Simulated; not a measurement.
# Ionisation energy of 1T-CaBr₂ under Bi₂Te₂S quintuple layer

1T-CaBr₂ under Bi₂Te₂S quintuple layer between vacuum on both sides (PBE-D3(BJ), 12 × 12 k-points in the plane). The curve is the electrostatic potential energy of an electron, averaged over planes parallel to the surface; zero is the valence edge.

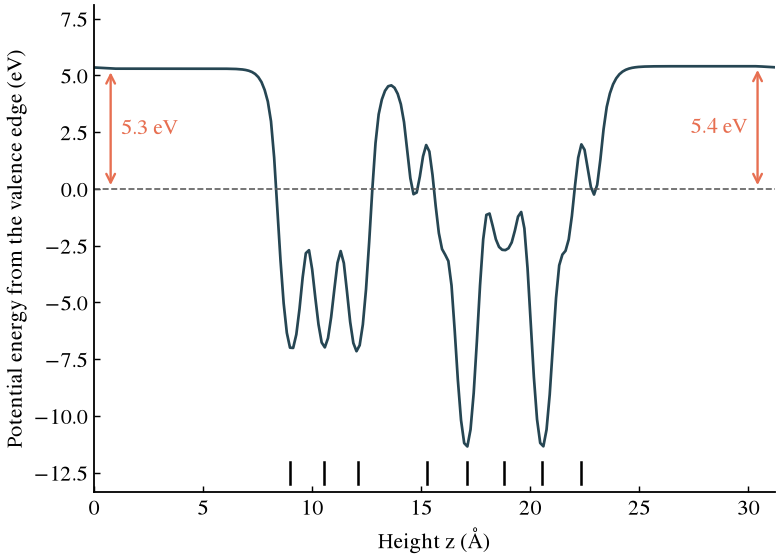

Away from the layers the potential is flat, and its height above the valence edge is the ionisation energy: 5.4 eV on the upper face and 5.3 eV on the lower one. The difference of 0.1 eV is the step that the slab's dipole makes between its two sides. The ticks at the foot mark the eight atomic layers, 13.4 Å from the first to the last. Near the atoms the curve depends on how their cores are smoothed; only its flat parts count here. PBE puts the valence edge too high as a rule, so measured ionisation energies tend to be larger. Both sheets share one cell in the plane, so at least one of them is strained.

Values given without a source come from calculations.

The run (SCF, bands and DOS, PBE-D3(BJ), CaBi2Te2SBr2, 8 atoms, k-mesh 12×12×1, cutoff 420 eV) took 53 s on 4 threads of Arm Neoverse V1, shared host.
